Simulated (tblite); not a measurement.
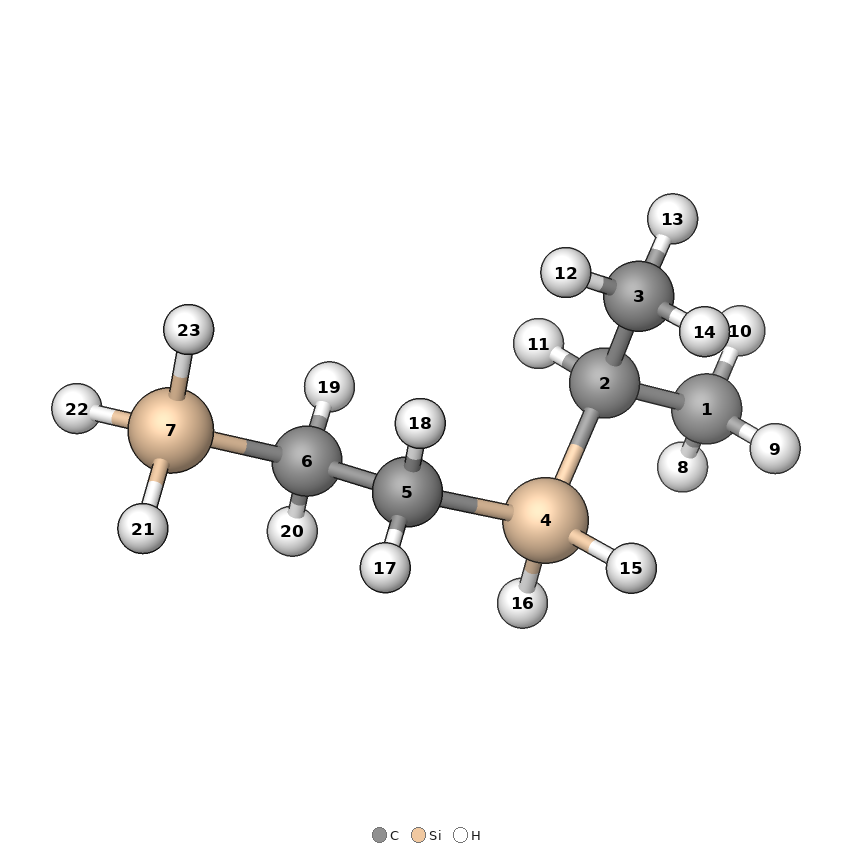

Computed geometry: GFN2-xTB optimisation. A GFN2-xTB frequency run at this geometry shows a minimum.

**Describe the coordination of atom 3.**

C3 has 4 neighbours (C2 at 1.53, H12 at 1.09, H13 at 1.09, H14 at 1.09 Å); the arrangement is tetrahedral.

**What is the geometry at Si7?**

Si7 has 4 neighbours (C6 at 1.90, H21 at 1.46, H22 at 1.46, H23 at 1.47 Å); the arrangement is tetrahedral.

**How are the neighbours of atom 1 arranged?**

C1 has 4 neighbours (C2 at 1.53, H8 at 1.09, H9 at 1.09, H10 at 1.09 Å); the arrangement is tetrahedral.

**Describe the coordination of atom 4.**

Si4 has 4 neighbours (C2 at 1.91, C5 at 1.90, H15 at 1.47, H16 at 1.47 Å); the arrangement is tetrahedral.

**What is the dihedral angle C2–Si4–C5–C6?**

69° in size, that is gauche.

Timing: the GFN2-xTB harmonic vibrations run behind this (23 atoms in its input) needed 1.4 s (wall time) on one thread of Intel Xeon at 2.7 GHz, with a peak memory of 0.18 GiB. The host was shared with other jobs, which can slow a run.
